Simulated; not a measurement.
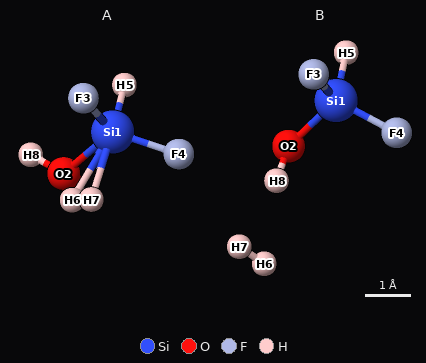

Two geometries of SiH₄OF₂ (started from a transition state, displaced along its imaginary mode), drawn at one scale. One is the start of a relaxation, the other its converged end. A ball-and-stick model, seen from a free direction.

Level of theory: RKS PBE0-D4/def2-TZVP. (force threshold 0.005 eV/Å; at most 200 steps)

### Which one is relaxed?

Structure B is the relaxed one. H7 moves most after the best rigid fit: 1.82 Å. By element the largest moves are H 1.82 Å, Si 0.81 Å, F 0.69 Å, O 0.68 Å. Among the contacts that change: Si1–H6 1.817 → 4.103 Å, Si1–H7 1.828 → 4.108 Å, O2–H6 1.441 → 3.058 Å, Si1–O2 1.761 → 1.613 Å. Among the angles between lasting bonds that change: O2–Si1–F4 122.3° → 111.2°, O2–Si1–H5 98.0° → 108.7°, F4–Si1–H5 101.0° → 110.1°. Among other motions, groups turn about Si1–O2 by about 130°. After 57 accepted moves (70 points after the start) the energy has fallen by 1.953 eV. The largest force component goes from 3.2 to 0.0019 eV/Å. The line search rejected the trial steps at points 10, 13, 18, 20, 22, 28, 34, 37 and more of the run, counted from 0. The run took 97 s on 4 threads of Arm Neoverse V2, on a shared host.
